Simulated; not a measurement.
**Run report: La2LuSb3, single-point calculation**

The run: single-point calculation of La2LuSb3 (6 atoms in the cell). Method and program: DFT, r2SCAN+rVV10, plane waves, PAW, no spin polarisation.

The structure was built on a prototype by a generator; it need not be a known phase. The geometry comes from this level: r2scan-rvv10. Figures and captions count atoms from 1; the log counts them from 0 in places.

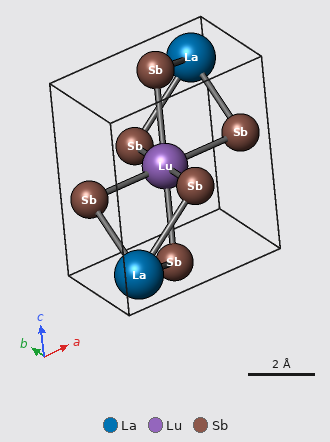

The input geometry (ball-and-stick view of the cell of the calculation, seen slightly off an axis).

Input file
```yaml
crystal:
  lattice:
    - [3.4510506191, 1.9924650054, 4.3234360947]
    - [-3.4510506191, 1.9924650054, 4.3234360947]
    - [0.0, -3.9849300063, 4.3234360968]
  atoms:
    - { symbol: La, position: [0.1370730097, 0.1370730097, 0.1370730097] }
    - { symbol: La, position: [0.8629269903, 0.8629269903, 0.8629269903] }
    - { symbol: Lu, position: [0.5, 0.5, 0.5] }
    - { symbol: Sb, position: [0.5, 0.5, 0.0] }
    - { symbol: Sb, position: [0.5, 0.0, 0.5] }
    - { symbol: Sb, position: [0.0, 0.5, 0.5] }
kpoints:
  mp_grid: { grid: [6, 6, 6] }
  band_path:
    path:
      - [0.0, 0.0, 0.0]
      - [0.5, 0.5, 0.5]
      - [0.6917435044, 0.3082564956, 0.5]
      - [0.5, -0.3082564956, 0.3082564956]
      - [0.5, 0.0, 0.0]
      - [0.4041282478, -0.4041282478, 0.0]
      - [0.5958717522, 0.0, 0.4041282478]
      - [0.5, 0.0, 0.5]
    npoints: 1
hamiltonian:
  xc: r2scan
  dispersion: rvv10
scf:
  occupations: { method: fermi_dirac, width: 0.03 }
  n_extra_bands: 5
output:
  forces: true
  stress: true
  eigenvalues: true
  write_density: true
  write_potential: true
  elf: true
  volumetric_format: npy
```

Hardware: 2 threads of Arm Neoverse V1, 24 GiB of memory available, shared host.

Command:
```bash
dft run input.yaml --threads 2 --pin off --max-ram 2211MiB --backend cpu --events-out ev --progress --plain --runs-dir out
```

What the program printed
```
scf.n_extra_bands = 5 over 46 filled bands (N_el = 92.0): the run solves 51 bands
Engine: dft, aarch64-unknown-linux-gnu
Pseudopotentials: kind: paw
Pseudopotential: La, paw, valence charge 11, recommended cutoff 500 eV (meta_gga), La.paw
Pseudopotential: Lu, paw, valence charge 25, recommended cutoff 500 eV (meta_gga), Lu.paw
Pseudopotential: Sb, paw, valence charge 15, recommended cutoff 500 eV (meta_gga), Sb.paw
Functional definition: r2SCAN+rVV10
  parameter k0 = 0.174
  parameter k1 = 0.065
  parameter a1 = 4.9479
  exchange = r2scan_x(k0 = k0, k1 = k1, a1 = a1)
  correlation = r2scan_c + rvv10(11.95, 0.0093)
Crystal: 6 atoms, lattice volume = 178.370 Å³
Basis set: ecut = 500 eV, 4551 PW (Γ), exchange–correlation on 192×192×192 points (64 copies of the dense FFT grid, shifted against one another)
Bands: 51, of which v1, the nominal top of the filled ones, is band 46 counted from 1 (45 counted from 0)
Symmetry: 12 space group operations
Space group: R-3m (ITA 166), of the structure as read, at distance tolerance 5.6e-5 Å
k-points: 32 of 216
Non-local potential: La, projectors of the file, l = 0: 3, l = 1: 2, l = 2: 2, l = 3: 3
Non-local potential: Lu, projectors of the file, l = 0: 3, l = 1: 2, l = 2: 2, l = 3: 3
Non-local potential: Sb, projectors of the file, l = 0: 2, l = 1: 2, l = 2: 2, l = 3: 2
PAW form: soft (Blöchl's): semilocal exchange-correlation on the pseudo side does not see the compensation charge
rVV10 density: all electrons in the spheres
PAW frozen core: La, regenerated for the run's functional (the file was generated under x = pbe(κ = 0.804, μ = 0.2195149727645171), c = pbe(β = 0.06672455060314922))
PAW frozen core: Lu, regenerated for the run's functional (the file was generated under x = pbe(κ = 0.804, μ = 0.2195149727645171), c = pbe(β = 0.06672455060314922))
PAW frozen core: Sb, regenerated for the run's functional (the file was generated under x = pbe(κ = 0.804, μ = 0.2195149727645171), c = pbe(β = 0.06672455060314922))
PAW one-centre angular grid: La, 974 points (default); XC on 160 Gauss nodes
PAW one-centre angular grid: Lu, 974 points (default); XC on 160 Gauss nodes
PAW one-centre angular grid: Sb, 590 points (default); XC on 160 Gauss nodes
Initial density: superposition of atomic densities (neutral atoms: chi_scale 0, normalization atom), corrected by the library's trained network
Initial wavefunctions: pseudopotential atomic-orbital guess
Functional: x = r2scan, c = r2scan + rvv10(b = 11.95, C = 0.0093); τ floored in thin density (d = 2e-4 eV/Å³)
SCF iter   1: F=—  HF=-46762.208010 eV  |F-HF|=—  |Δ(HF+E_count)|=         —  Δρ=9.98e-3  dr2=4.55e-1  dr2_τ=3.19e-2  ethr=1.77e-3  ⟨swp⟩=9.9  Hψ=7772  notcnv=0
preconditioner: auto → Kerker (q_TF=auto, 2.443 Å⁻¹)  [metal: Δε(μ)=0.007 eV  Ē_g=8.939 eV  σ=0.030 eV  W_gap=0.06  n_scr=50 (ndim 8)  ℏωp=19.7 eV  f_vac=0.000  D(μ)=6.16/eV (n_scr^D=50)]
SCF iter   2: F=—  HF=-46762.305267 eV  |F-HF|=—  |Δ(HF+E_count)|=   9.73e-2  Δρ=5.82e-3  dr2=1.52e-1  dr2_τ=3.89e-3  ethr=4.95e-4  ⟨swp⟩=6.4  Hψ=3586  notcnv=0
SCF iter   3: F=—  HF=-46762.287605 eV  |F-HF|=—  |Δ(HF+E_count)|=   1.77e-2  Δρ=2.74e-3  dr2=3.63e-2  dr2_τ=1.09e-3  ethr=1.65e-4  ⟨swp⟩=6.9  Hψ=3210  notcnv=0
SCF iter   4: F=—  HF=-46762.281525 eV  |F-HF|=—  |Δ(HF+E_count)|=   6.08e-3  Δρ=1.14e-3  dr2=2.85e-3  dr2_τ=1.07e-4  ethr=3.95e-5  ⟨swp⟩=6.5  Hψ=4010  notcnv=0
SCF iter   5: F=—  HF=-46762.282415 eV  |F-HF|=—  |Δ(HF+E_count)|=   8.90e-4  Δρ=6.19e-4  dr2=2.28e-3  dr2_τ=1.94e-5  ethr=3.09e-6  ⟨swp⟩=5.1  Hψ=3527  notcnv=0
SCF iter   6: F=—  HF=-46762.282283 eV  |F-HF|=—  |Δ(HF+E_count)|=   1.32e-4  Δρ=1.35e-4  dr2=4.46e-5  dr2_τ=9.30e-7  ethr=2.48e-6  ⟨swp⟩=3.4  Hψ=2652  notcnv=0
SCF iter   7: F=—  HF=-46762.282227 eV  |F-HF|=—  |Δ(HF+E_count)|=   5.60e-5  Δρ=4.37e-5  dr2=4.83e-6  dr2_τ=1.50e-7  ethr=4.85e-8  ⟨swp⟩=2.2  Hψ=3151  notcnv=0
SCF iter   8: F=—  HF=-46762.282230 eV  |F-HF|=—  |Δ(HF+E_count)|=   3.49e-6  Δρ=2.94e-5  dr2=4.13e-6  dr2_τ=3.94e-8  ethr=5.25e-9  ⟨swp⟩=2.4  Hψ=3053  notcnv=0
SCF iter   9: F=—  HF=-46762.282230 eV  |F-HF|=—  |Δ(HF+E_count)|=   4.40e-8  Δρ=1.47e-5  dr2=1.01e-6  dr2_τ=8.45e-9  ethr=4.49e-9  ⟨swp⟩=2.8  Hψ=3196  notcnv=0
SCF iter  10: F=-46762.282230 eV  HF=-46762.282230 eV  |F-HF|=1.15e-8  |Δ(HF+E_count)|=   2.26e-8  Δρ=2.72e-6  dr2=1.93e-8  dr2_τ=2.04e-9  ethr=1.09e-10  ⟨swp⟩=14.6  Hψ=18119  notcnv=0
SCF 1 converged in 10 iterations: F = -46762.282230 eV  dr2 = 1.93e-8
  greatest PAW one-centre occupation: 0.996 electrons in one spin orbital (limit 2), on the Lu atom at site 2 (counted from 0), in its partial waves of l = 0
```

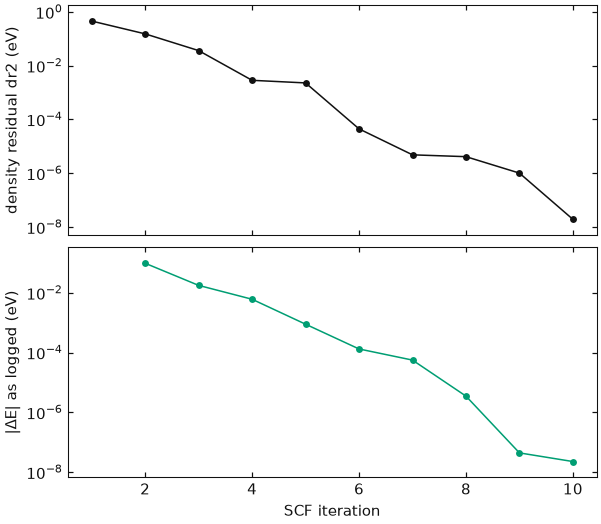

Convergence of the self-consistent field: density residual dr2 and size of the energy change against the SCF iteration. The residual falls at every step.

```
NSCF: frozen V_eff on 8 k-points
SCF converged after 10 iterations
Free energy (F): -46762.282230 eV
Harris-Foulkes:  -46762.282230 eV  (|F-HF|=1.15e-8)
Internal energy: -46762.263083 eV  (E = F + TS)
E sigma→0 (E₀):  -46762.272657 eV
Entropy (-TS):   -0.019147 eV (-3.191 meV/atom)
Fermi energy:    12.626623 eV
--- Per-component energies (eV) ---
  E_band       = -560.262174
  E_kinetic    = 1428.533911
  E_local      = -13772.019256  (includes V_loc(G=0)·N_el)
  E_nonlocal   = 1849.450727
  E_hartree    = 6047.268270
  E_xc         = -850.281509
  E_vxc        = -922.611800  (∫ρ·V_xc dr)
  E_paw        = -32068.901433  (= ΣΔE_a)
  E_vpaw       = -1291.119593  (= ΣTr[D̂ρ^β])
  E_aug_tail   = 0.000016  (compensation charges beyond the density's cutoff)
  E_vtau       = 52.962989  (kinetic-family band-sum trace: ∫τ·v_τ [+ j·A + Jᵃ·Aᵃ] dr)
  E_ewald      = -9398.646469
  E_core_change = 2.332659  (= ΣΔE_core)
  E_smearing   = -0.019147  (= −TS)
  E_closure    = -0.000000  (closes the sum)
  Σ components = -46762.282230   (vs F -46762.282230, Δ=0.00e0)
--- Forces (eV/Å), atoms counted from 1 ---
  atom   1  La     0.00000000     0.00000000     0.10739348
  atom   2  La    -0.00000000    -0.00000000    -0.10739348
  atom   3  Lu     0.00000000     0.00000000     0.00000000
  atom   4  Sb     0.00000000    -0.00000000    -0.00000000
  atom   5  Sb    -0.00000000     0.00000000    -0.00000000
  atom   6  Sb    -0.00000000     0.00000000    -0.00000000
  max |Σ_I F_I| component: 2.78e-17 eV/Å
--- Stress (GPa, compression-positive) ---
        0.414219      -0.000000      -0.000000
       -0.000000       0.414219      -0.000000
       -0.000000      -0.000000      -0.483422
  P = ⅓ Tr σ = 0.1150 GPa (1.150 kbar)
--- Band table (eV; the first three rows and the last of 32) ---
  k-point 0: bands = ["-45.6476", "-22.1005", "-21.9946", "-17.2362", "-17.2218", "-17.2218", "-17.1930", "-17.1930", "-17.1890", "-17.1694", "-17.1694", "-17.1528", "-17.1324", "-17.1321", "-17.1321", "-17.1222", "-17.0996", "-17.0996", "-15.7785", "-15.7536", "-15.7536", "-5.7370", "-5.4413", "-5.4413", "-5.2793", "-5.2793", "-5.2273", "0.8885", "3.4317", "3.4317", "7.1253", "7.1308", "7.1308", "7.1382", "7.1382", "7.1578", "7.1590", "7.6576", "8.2914", "8.2914", "9.5041", "9.5041", "10.4539", "11.1064", "12.7510", "12.9972", "13.1768", "13.1768", "13.3828", "13.3828", "13.7996"]
  k-point 1: bands = ["-45.6476", "-22.0972", "-21.9979", "-17.2345", "-17.2213", "-17.2176", "-17.1991", "-17.1930", "-17.1900", "-17.1743", "-17.1691", "-17.1565", "-17.1325", "-17.1319", "-17.1314", "-17.1230", "-17.1031", "-17.1002", "-15.7721", "-15.7529", "-15.7448", "-5.7452", "-5.4552", "-5.4475", "-5.2755", "-5.2709", "-5.2235", "1.0346", "3.2640", "3.3768", "7.1318", "7.1364", "7.1371", "7.1413", "7.1442", "7.1590", "7.1608", "7.8618", "8.3805", "8.5028", "9.3051", "9.6106", "10.1813", "11.4457", "11.9836", "12.8052", "13.0355", "13.2046", "13.2433", "13.6921", "13.7363"]
  k-point 2: bands = ["-45.6475", "-22.0900", "-22.0052", "-17.2327", "-17.2232", "-17.2115", "-17.2068", "-17.1933", "-17.1915", "-17.1801", "-17.1686", "-17.1666", "-17.1329", "-17.1314", "-17.1278", "-17.1247", "-17.1114", "-17.1011", "-15.7664", "-15.7516", "-15.7210", "-5.7597", "-5.4883", "-5.4583", "-5.2663", "-5.2557", "-5.2134", "1.4157", "2.8417", "3.2741", "7.1369", "7.1379", "7.1453", "7.1499", "7.1521", "7.1603", "7.1673", "8.2109", "8.6788", "9.0519", "9.1526", "9.8563", "9.9291", "10.9145", "11.4661", "12.0755", "12.6506", "13.1708", "13.3188", "13.5726", "13.6339"]
  k-point 31: bands = ["-45.6474", "-22.0607", "-22.0342", "-17.2896", "-17.2266", "-17.2266", "-17.2133", "-17.2061", "-17.2061", "-17.1829", "-17.1829", "-17.1528", "-17.1318", "-17.1313", "-17.1313", "-17.1232", "-17.1066", "-17.1066", "-15.7085", "-15.7085", "-15.6871", "-5.8486", "-5.5251", "-5.5251", "-5.2100", "-5.2100", "-5.1838", "1.8091", "3.4731", "3.4731", "6.3401", "7.1622", "7.1625", "7.1669", "7.1669", "7.1697", "7.1904", "7.1904", "7.7274", "8.5477", "8.5477", "9.7867", "9.7867", "12.2689", "12.5360", "12.5360", "13.4073", "13.4073", "13.5695", "13.5695", "13.8236"]
```

File rho_z.tsv
```
# z_ang	rho[e/angstrom^3]
# format = dft-planar-average/11
# lattice	3.451050619	1.992465005	4.323436095
# lattice	-3.451050619	1.992465005	4.323436095
# lattice	0.000000000	-3.984930006	4.323436097
# sites	6
# site	57	0.000000000	0.000000001	1.777879194
# site	57	0.000000000	0.000000004	11.192429093
# site	71	0.000000000	0.000000002	6.485154143
# site	51	0.000000000	1.992465005	4.323436095
# site	51	1.725525310	-0.996232500	4.323436096
# site	51	-1.725525310	-0.996232500	4.323436096
0.000000	6.675905e-1
0.122495	6.406019e-1
0.244991	5.710135e-1
0.367486	4.851917e-1
0.489981	4.081729e-1
0.612477	3.520973e-1
0.734972	3.160090e-1
0.857467	2.929269e-1
0.979963	2.763419e-1
1.102458	2.624301e-1
1.224953	2.491632e-1
1.347449	2.353211e-1
1.469944	2.208236e-1
1.592439	2.076618e-1
1.714935	2.000173e-1
1.837430	2.030304e-1
1.959925	2.226807e-1
2.082421	2.680731e-1
2.204916	3.543423e-1
2.327411	5.034686e-1
2.449907	7.365441e-1
2.572402	1.052450e0
2.694897	1.402212e0
2.817393	1.686121e0
2.939888	1.796517e0
3.062383	1.686121e0
3.184879	1.402212e0
3.307374	1.052450e0
3.429869	7.365441e-1
3.552365	5.034686e-1
3.674860	3.543423e-1
3.797355	2.680731e-1
3.919851	2.226807e-1
4.042346	2.030304e-1
4.164841	2.000173e-1
4.287337	2.076618e-1
4.409832	2.208236e-1
4.532327	2.353211e-1
4.654823	2.491632e-1
4.777318	2.624301e-1
4.899813	2.763419e-1
5.022309	2.929269e-1
5.144804	3.160090e-1
5.267299	3.520973e-1
5.389795	4.081729e-1
5.512290	4.851917e-1
5.634785	5.710135e-1
5.757281	6.406019e-1
```

File v_z.tsv
```
# z_ang	v_es[eV]	v_tot[eV]
# format = dft-planar-average/11
# xc	r2scan
# density_cutoff_ev	2500
# datasets	La=:simpson_from_first_knot:soft:shift=0	Lu=:simpson_from_first_knot:soft:shift=0	Sb=:simpson_from_first_knot:soft:shift=0
# lattice	3.451050619	1.992465005	4.323436095
# lattice	-3.451050619	1.992465005	4.323436095
# lattice	0.000000000	-3.984930006	4.323436097
# sites	6
# site	57	0.000000000	0.000000001	1.777879194
# site	57	0.000000000	0.000000004	11.192429093
# site	71	0.000000000	0.000000002	6.485154143
# site	51	0.000000000	1.992465005	4.323436095
# site	51	1.725525310	-0.996232500	4.323436096
# site	51	-1.725525310	-0.996232500	4.323436096
0.000000	4.406475e0	-6.789275e0
0.122495	4.434980e0	-6.722694e0
0.244991	4.530686e0	-6.480743e0
0.367486	4.733384e0	-6.060513e0
0.489981	5.093585e0	-5.444904e0
0.612477	5.609252e0	-4.682223e0
0.734972	6.223028e0	-3.872521e0
0.857467	6.856084e0	-3.126090e0
0.979963	7.456417e0	-2.427630e0
1.102458	8.012941e0	-1.778427e0
1.224953	8.535797e0	-1.207120e0
1.347449	9.039236e0	-6.177076e-1
1.469944	9.518039e0	-8.534295e-2
1.592439	9.900573e0	3.509162e-1
1.714935	1.004589e1	4.974557e-1
1.837430	9.793367e0	1.264073e-1
1.959925	9.065857e0	-8.226687e-1
2.082421	7.958766e0	-2.302088e0
2.204916	6.653653e0	-4.102590e0
2.327411	5.322104e0	-6.020189e0
2.449907	4.088380e0	-7.888281e0
2.572402	3.037781e0	-9.509550e0
2.694897	2.235654e0	-1.070889e1
2.817393	1.732731e0	-1.147229e1
2.939888	1.561416e0	-1.175369e1
3.062383	1.732731e0	-1.147229e1
3.184879	2.235654e0	-1.070889e1
3.307374	3.037781e0	-9.509550e0
3.429869	4.088380e0	-7.888281e0
3.552365	5.322104e0	-6.020189e0
3.674860	6.653653e0	-4.102590e0
3.797355	7.958766e0	-2.302088e0
3.919851	9.065857e0	-8.226687e-1
4.042346	9.793367e0	1.264073e-1
4.164841	1.004589e1	4.974557e-1
4.287337	9.900573e0	3.509162e-1
4.409832	9.518039e0	-8.534295e-2
4.532327	9.039236e0	-6.177076e-1
4.654823	8.535797e0	-1.207120e0
4.777318	8.012941e0	-1.778427e0
4.899813	7.456417e0	-2.427630e0
5.022309	6.856084e0	-3.126090e0
5.144804	6.223028e0	-3.872521e0
5.267299	5.609252e0	-4.682223e0
5.389795	5.093585e0	-5.444904e0
5.512290	4.733384e0	-6.060513e0
5.634785	4.530686e0	-6.480743e0
5.757281	4.434980e0	-6.722694e0
```

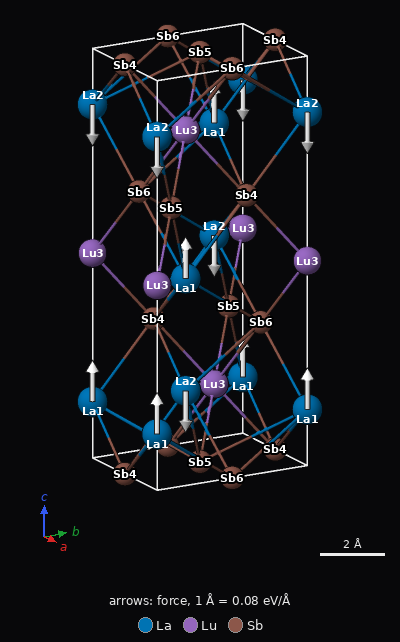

Forces on the atoms as white arrows (ball-and-stick view of the cell 3 times as large as that of the calculation, set on its symmetry axes, seen slightly off an axis; atoms are numbered from 1 in the order of the input). The largest act on La1, La2 (0.11 eV/Å). The geometry is not a stationary point of this energy.

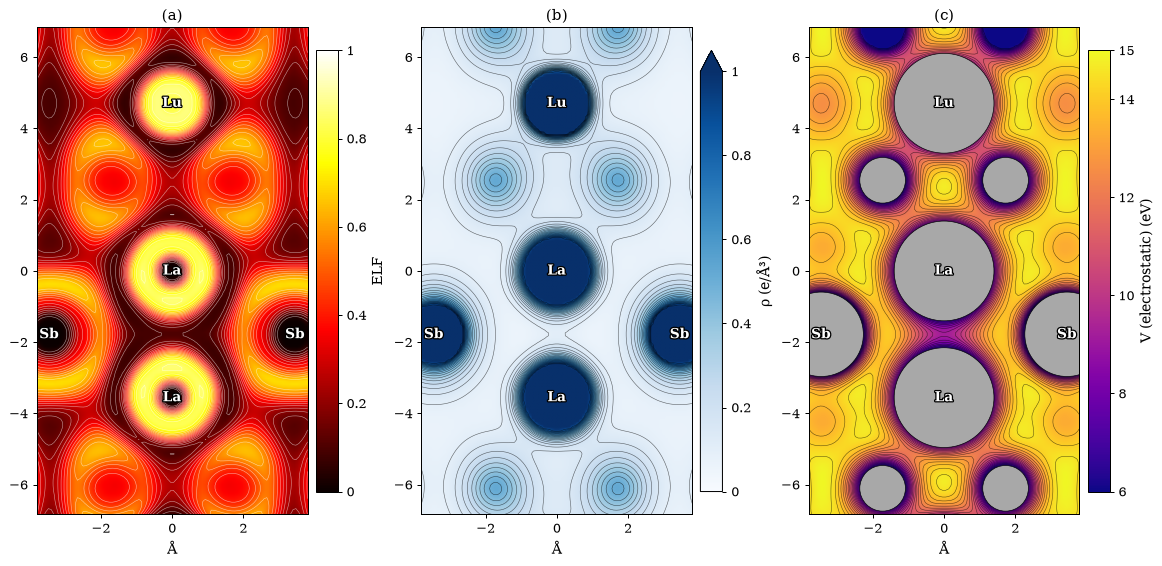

(a) ELF; (b) valence charge density (pseudo); (c) electrostatic potential (local pseudopotential plus Hartree) felt by an electron on the (100) plane of the conventional cell. Grey discs, where drawn, cover atomic cores. Away from the nuclei the density in this plane falls to 0.06 e/Å³ at its lowest. The strong features right at La and Lu lie inside the PAW spheres (semicore, d or f shells) and say nothing about bonding. Outside the cores the potential energy rises away from the atoms and is highest about 2.0 Å from the nearest atoms; outside the discs it spans about 9 eV, and its zero is arbitrary. In a PAW calculation such maps are meaningful between the atoms, not at the nuclei.

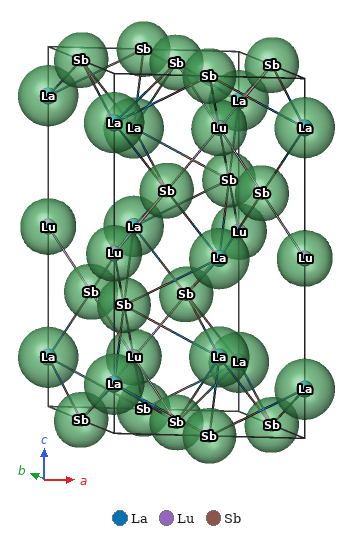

Isosurface of the valence charge density (pseudo) at 0.6 e/Å³ (green), seen slightly off an axis. Sticks mark near contacts. The outline is the cell set on symmetry axes. At this value the density breaks into separate islands; it holds about 70 % of the electrons treated as valence (semicore included). It is pinched off along the Lu–Sb (2.94 Å) and La–Sb (3.23 Å) contacts. On the grid the lowest density along these lines, outside the cores, is 0.26 e/Å³ (Lu–Sb, 2.94 Å) and 0.2 e/Å³ (La–Sb, 3.23 Å).

Key numbers

```tsv
quantity	value
outcome	converged
space group (tolerance 0.01 Å)	R-3m (166)
electrons treated	92
free energy	−46762.2822 eV
Fermi energy	12.627 eV
band gap	none (metallic)
pressure	0.12 GPa
largest force (length of the vector)	0.107 eV/Å
wall time	44 s (CPU time 88 s)
peak memory	1.1 GiB
```
